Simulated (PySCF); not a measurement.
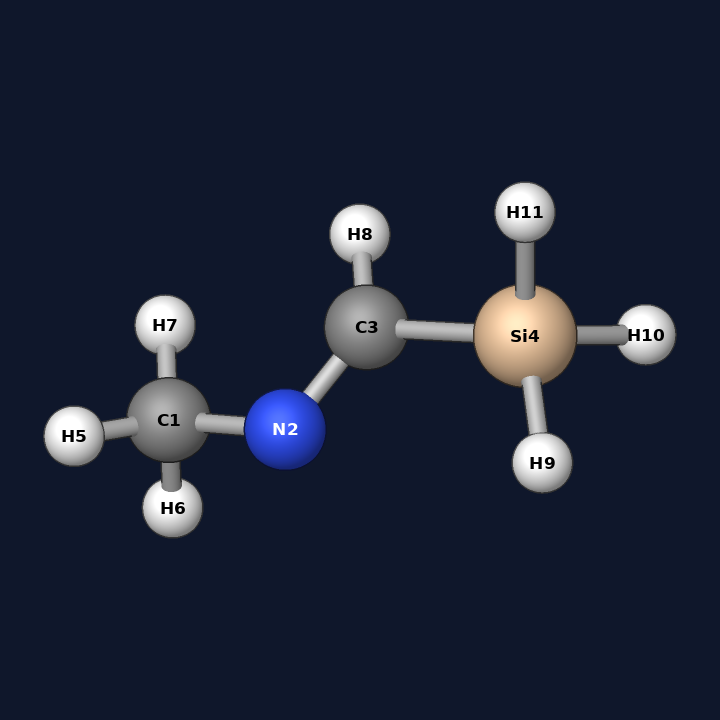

Geometry: a frame of a GFN2-xTB molecular-dynamics simulation, not a minimum. Properties computed with GIAO PBE0/pcSseg-1 NMR shielding, non-relativistic, gas phase (PySCF 2.14.0). Principal shieldings σ11 ≤ σ22 ≤ σ33, span Ω = σ33 − σ11, skew κ = 3(σiso − σ22)/Ω.

Give the shielding tensors of the Si atoms.

```
atom    σ11    σ22    σ33   σiso     Ω      κ
 Si4  379.0  433.6  470.7  427.8  91.8  −0.19
```

Shieldings and span in ppm.

Timing: the PBE0/pcSseg-1 NMR shielding run behind this (11 atoms in its input) took 8.3 s on one thread of Arm Neoverse V1, with a peak memory of 0.49 GiB. The host was shared with other jobs, which can slow a run.
